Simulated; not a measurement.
A series of calculations on BSiH₆OCl

### Relaxation

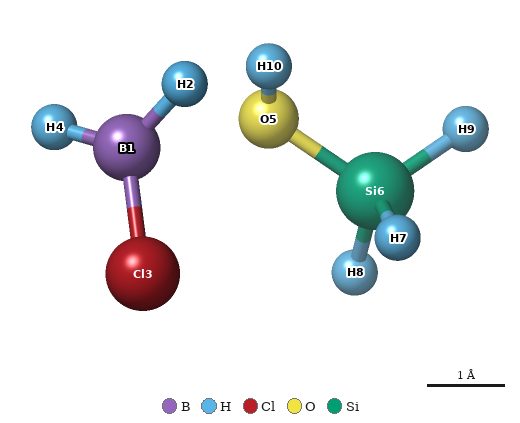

This is the input geometry for a relaxation of BSiH6OCl. The picture is a ball-and-stick view, seen at a tilt.

The run was meant to prepare an end point of a later path (reaction) calculation, from a guessed geometry; whether the relaxed structure still is that end point isn't judged here.

Computed with RKS PBE0/6-31G* in the program.

The input:
```yaml
crystal:
  periodic: [false, false, false]
  atoms:
    - { symbol: B, position_ang: [-0.068111, -0.334063, -0.247282] }
    - { symbol: H, position_ang: [-0.36388, -0.590281, 0.8801] }
    - { symbol: Cl, position_ang: [1.530479, -0.777497, -0.790578] }
    - { symbol: H, position_ang: [-0.846943, 0.099161, -1.035089] }
    - { symbol: O, position_ang: [0.241256, 1.821423, 1.178683] }
    - { symbol: Si, position_ang: [1.715062, 2.22815, 1.868525] }
    - { symbol: H, position_ang: [2.568821, 1.013364, 2.054604] }
    - { symbol: H, position_ang: [2.36354, 3.176359, 0.930626] }
    - { symbol: H, position_ang: [1.524009, 2.881453, 3.192456] }
    - { symbol: H, position_ang: [-0.245534, 1.107231, 1.649755] }
basis:
  gaussian: { orbitals: "6-31G*" }
hamiltonian:
  xc: pbe0
relax:
  f_tol: 0.03
  max_steps: 50
```

Launched with:
```bash
dft run input.yaml --threads 1 --pin off --max-ram 2048MiB --backend cpu --events-out ev --progress --plain --runs-dir out
```

**What does the optimiser find from here?**

Cl3 moves most after the best rigid fit: 0.81 Å. By element the largest moves are Cl 0.81 Å, B 0.54 Å, H 0.54 Å, O 0.45 Å, Si 0.35 Å. Among the contacts that change: B1–O5 2.603 → 1.641 Å, Cl3–Si6 4.017 → 3.097 Å, B1–Si6 3.771 → 2.968 Å, B1–Cl3 1.746 → 1.847 Å. New bonds form, among them: B1–O5 (2.60 → 1.64 Å). Bond angles that change, for instance: O5–Si6–H9 111.1° → 100.3°, Cl3–B1–H4 119.1° → 113.4°, H2–B1–Cl3 117.8° → 112.3°. Among other motions, groups turn about O5–Si6 by about 50°. Over 13 geometry steps the energy falls by 0.527 eV. Largest force component: 0.81 eV/Å at the start, 0.026 eV/Å at the end. Cost: 64 s on 1 thread of Arm Neoverse V1 (shared host), peak memory 0.16 GiB.

Final geometry:

```xyz
10

B     0.0665    0.0390    0.1163
H    -0.0459   -0.8680    0.9012
Cl    1.6983    0.0182   -0.7478
H    -0.8588    0.2661   -0.6159
O     0.2084    1.3921    1.0343
Si    1.7285    1.9291    1.6895
H     2.4870    0.7874    2.2396
H     2.4554    2.7194    0.6800
H     1.2489    2.8107    2.7887
H    -0.5696    1.5313    1.5957
```

After the run, drawn alike:

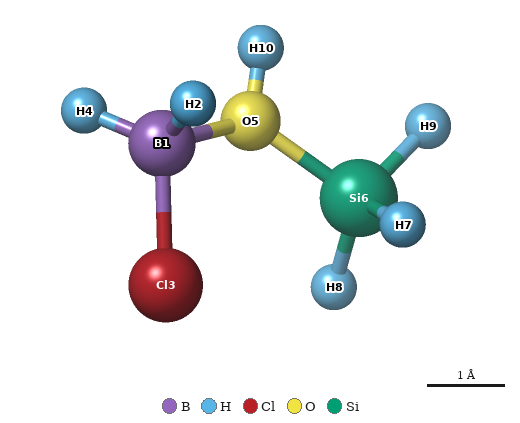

### Relaxation

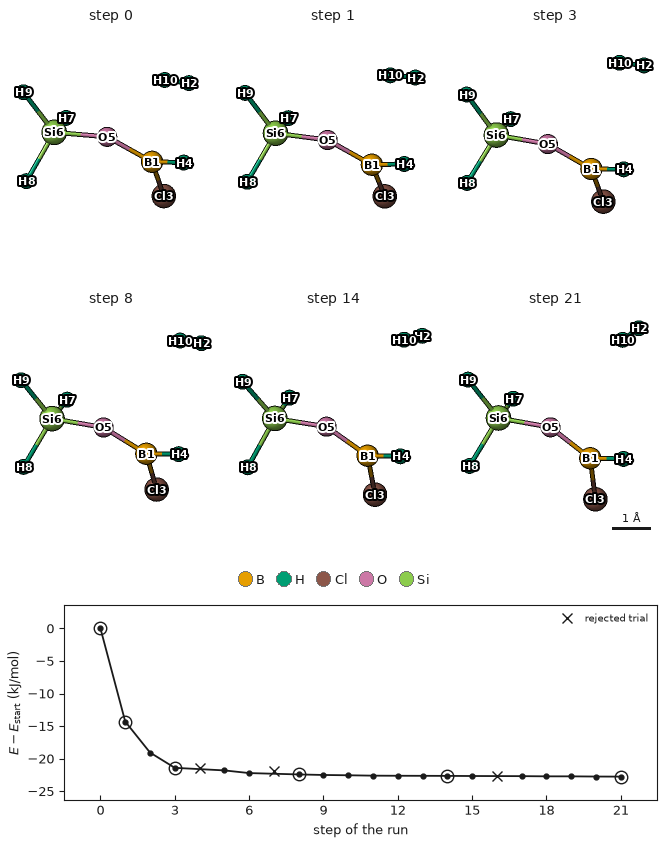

Frames of a relaxation of BSiH$_{6}$OCl, marked on the history of the run. Style: ball-and-stick. Shown at a tilt.

The run was meant to prepare an end point of a later path (reaction) calculation, from a guessed geometry; whether the relaxed structure still is that end point isn't judged here.

Computed with an electronic-structure code, RKS PBE0/6-31G*. Settings: no spin polarisation; force threshold 0.03 eV/Å; at most 50 steps.

**What happens along the run?**

Over 18 accepted moves (21 points after the start) the energy falls by 22.7 kJ/mol. Largest force component: 1.5 eV/Å at the start, 0.022 eV/Å at the end. The line search rejected the trial steps at points 4, 7, 16 of the run, counted from 0. The forces were under the threshold at step 6 (counted from 0), but the run went on from there. The largest move after the best rigid fit is that of H2, 1.05 Å. Largest moves by element: H 1.05 Å, Cl 0.65 Å, B 0.40 Å, O 0.20 Å, Si 0.07 Å. Near-neighbour distances that change, for instance: H2–H10 0.708 → 0.744 Å, B1–O5 1.371 → 1.338 Å, O5–Si6 1.678 → 1.687 Å, B1–Cl3 1.772 → 1.778 Å. From step 0 to 1: H2 moves most (0.20 Å), energy −14.3 kJ/mol. From step 1 to 3: H10 moves most (0.38 Å), energy −7.10 kJ/mol. From step 3 to 8: H atoms move most (0.18 Å), energy −1.01 kJ/mol. From step 8 to 14: H2 moves most (0.20 Å), energy −0.22 kJ/mol. From step 14 to 21: H2 moves most (0.22 Å), energy −0.11 kJ/mol.

| step | E − E(0), kJ/mol | largest force component, eV/Å | note |
| --- | --- | --- | --- |
| 0 | 0.00 | 1.5440 |  |
| 1 | -14.30 | 0.5781 |  |
| 2 | -19.05 | 0.3513 |  |
| 3 | -21.40 | 0.1633 |  |
| 4 | -21.36 | 0.1728 | rejected |
| 5 | -21.80 | 0.0410 |  |
| 6 | -22.20 | 0.0165 |  |
| 7 | -21.85 | 0.6277 | rejected |
| 8 | -22.41 | 0.0605 |  |
| 9 | -22.50 | 0.1683 |  |
| 10 | -22.54 | 0.1036 |  |
| 11 | -22.60 | 0.0215 |  |
| 12 | -22.62 | 0.0297 |  |
| 13 | -22.63 | 0.0577 |  |
| 14 | -22.64 | 0.0557 |  |
| 15 | -22.66 | 0.0851 |  |
| 16 | -22.64 | 0.1271 | rejected |
| 17 | -22.68 | 0.0385 |  |
| 18 | -22.71 | 0.0735 |  |
| 19 | -22.71 | 0.1518 |  |
| 20 | -22.74 | 0.0628 |  |
| 21 | -22.75 | 0.0215 |  |

Limits of the set-up: the start holds two separate molecules, 2.2 Å apart at their closest, whose relative position is a soft coordinate and is computed without a dispersion correction.

### Path

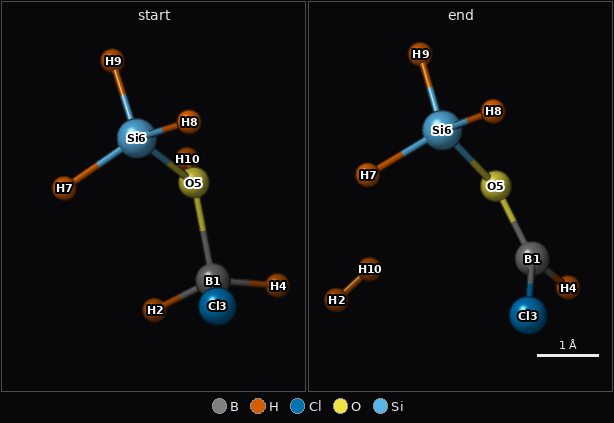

The two relaxed end points of a path for BSiH6OCl. Style: ball-and-stick. Shown from a free direction.

These are results of RKS PBE0/6-31G* in the program, not measurements.

Run with 7 movable images; climbing image; force threshold 0.05 eV/Å; iteration limit 53.

Start:
```xyz
10

B     0.0533    0.0504    0.1148
H    -0.0568   -0.8626    0.8929
Cl    1.6770    0.0285   -0.7644
H    -0.8775    0.2887   -0.6070
O     0.2108    1.3949    1.0430
Si    1.7397    1.9182    1.6887
H     2.4970    0.7678    2.2221
H     2.4616    2.7132    0.6794
H     1.2749    2.7929    2.7997
H    -0.5613    1.5333    1.6126
```

End:
```xyz
10

B     0.3905    0.9091   -0.4680
H    -1.0017   -1.1526    2.4222
Cl    1.7936    0.0409   -1.1291
H    -0.6621    0.7600   -1.0073
O     0.5091    1.6993    0.6046
Si    1.8356    2.1087    1.5625
H     2.3765    0.8947    2.2234
H     2.8788    2.7608    0.7318
H     1.3174    3.0589    2.5748
H    -1.0191   -0.4545    2.1668
```

### Predict the minimum-energy path and its barrier.

Forward barrier 105.1 kJ/mol, backward barrier 186.1 kJ/mol, with image 3 at the top; the reaction energy is −81.0 kJ/mol. Breaking: B1–H2 (1.20 → 1.33 at the top → 3.81 Å), O5–H10 (0.97 → 1.24 at the top → 3.07 Å). Forming: H2–H10 (2.55 → 1.04 at the top → 0.74 Å). The band converged in 19 iterations. The largest component of the band force went from 5.1 to 0.04 eV/Å. The climbing image converged on the top of the path. Its vibrational analysis gives one imaginary mode (1480i cm⁻¹), as a transition state must have.

Energies of the converged images:

```
image  path (Å)  E (kJ/mol)
    0      0.00         0.0
    1      0.74         0.6
    2      1.49        13.4
    3      2.23       105.1
    4      2.86       -10.4
    5      3.49       -66.7
    6      4.13       -79.2
    7      4.76       -80.8
    8      5.40       -81.0
```

The geometry at the top of the path:

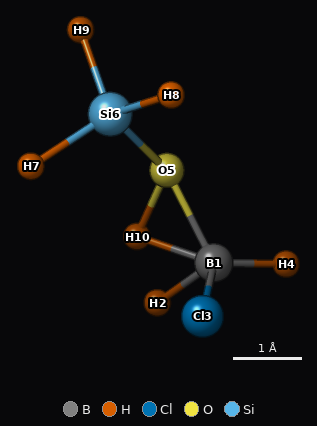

The run took 9.1 min on 1 thread of Arm Neoverse V1 (shared host), peak memory 0.17 GiB.
